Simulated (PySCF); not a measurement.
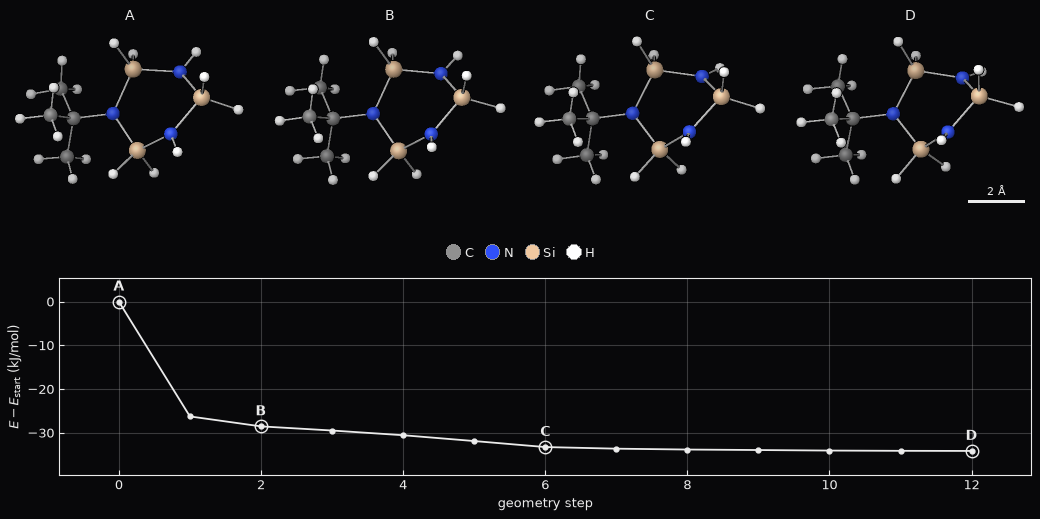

Frames of a relaxation of C$_{4}$H$_{17}$N$_{3}$Si$_{3}$, marked on the history of the run. Style: ball-and-stick. Shown at a tilt.

The start comes from GFN2-xTB. Its atoms were then displaced at random by about 0.01 Å.

The calculation used PBE0-D3(BJ)/def2-SVP geometry optimisation, gas phase (PySCF). 

**Describe the path.**

An H atom moves most after the best rigid fit: 0.86 Å. By element the largest moves are H 0.86 Å, N 0.26 Å, Si 0.21 Å, C 0.19 Å. Near-neighbour distances that change, for instance: H–Si 1.461 → 1.498 Å, N–Si 1.724 → 1.760 Å, C–H 1.132 → 1.100 Å, C–H 1.073 → 1.101 Å. Bond angles that change, for instance: Si–N–Si 126.2° → 119.3°, Si–N–Si 120.6° → 114.9°, Si–N–H 116.4° → 121.4°. Among other motions, torsion angles change about N–Si by about 25°, N–Si by about 25°. Over 12 geometry steps the energy falls by 34.1 kJ/mol. From step 0 to 2: an H atom moves most (0.31 Å), energy −28.5 kJ/mol. From step 2 to 6: an H atom moves most (0.53 Å), energy −4.73 kJ/mol. From step 6 to 12: an H atom moves most (0.21 Å), energy −0.89 kJ/mol.

```json
{"step": "0", "E − E(0), kJ/mol": "0.00"}
{"step": "1", "E − E(0), kJ/mol": "-26.25"}
{"step": "2", "E − E(0), kJ/mol": "-28.52"}
{"step": "3", "E − E(0), kJ/mol": "-29.47"}
{"step": "4", "E − E(0), kJ/mol": "-30.54"}
{"step": "5", "E − E(0), kJ/mol": "-31.87"}
{"step": "6", "E − E(0), kJ/mol": "-33.25"}
{"step": "7", "E − E(0), kJ/mol": "-33.62"}
{"step": "8", "E − E(0), kJ/mol": "-33.82"}
{"step": "9", "E − E(0), kJ/mol": "-33.93"}
{"step": "10", "E − E(0), kJ/mol": "-34.05"}
{"step": "11", "E − E(0), kJ/mol": "-34.11"}
{"step": "12", "E − E(0), kJ/mol": "-34.14"}
```

Timing: the PBE0-D3(BJ)/def2-SVP geometry optimisation behind this (27 atoms in its input) took 21 min of wall time on one thread of Intel Xeon at 2.5 GHz, with a peak memory of 1.1 GiB. The host was shared, so the time is rough.
